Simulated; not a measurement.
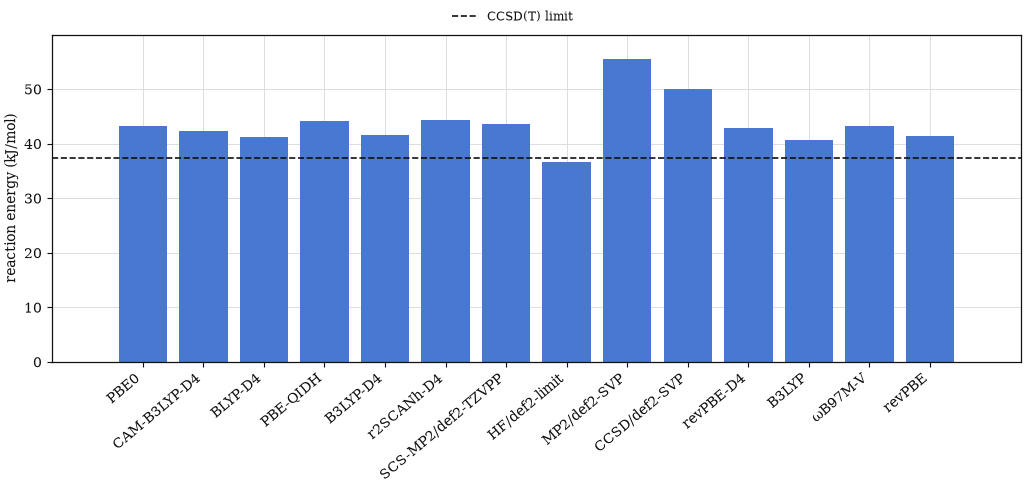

Electronic reaction energy of TiH₂O₂ClF ([OH][Ti]([OH])([F])[Cl]) + C₃H₉CdNO (CC(C)[O][Cd][NH2]) → TiNH₃OClF ([NH2][Ti]([OH])([F])[Cl]) + C₃H₈CdO₂ (CC(C)[O][Cd][OH]) (SMILES in brackets) at several levels (functionals in def2-TZVPP unless a basis is named), isolated molecules at PBE0-D4 triple-zeta geometries, minima by their frequencies, no zero-point or thermal terms. The line is frozen-core CCSD(T) at the basis limit (MP2 extrapolated from triple and quadruple zeta, plus CCSD(T) less MP2 in a smaller set). PBE-QIDH holds a correlation term that converges slowly with the basis, so part of the distance to the limit is basis error. No dispersion term is added to PBE0, PBE-QIDH, B3LYP and revPBE. The distance of SCS-MP2/def2-TZVPP, MP2/def2-SVP and CCSD/def2-SVP to the limit includes basis error. Core potentials past Kr. The limit lies 6.6 kJ/mol from CCSD(T)/def2-TZVPP, so the line itself is uncertain by a part of that.

> What do zero-point energy and temperature add?

Zero-point change −0.6 kJ/mol; at 298.15 K and 1 bar the CCSD(T) limit plus thermal terms gives an enthalpy of reaction of 37.2 and a free energy of 35.4 kJ/mol (harmonic PBE0-D4 modes, ideal gas).

> What range do the values span, the line included?

From 36.6 kJ/mol (HF/def2-limit) to 55.5 kJ/mol (MP2/def2-SVP).

Note: no scalar relativity up to krypton; outer-core shells are correlated without core-valence functions, which makes the correlated values less sure; one conformer of each flexible molecule.
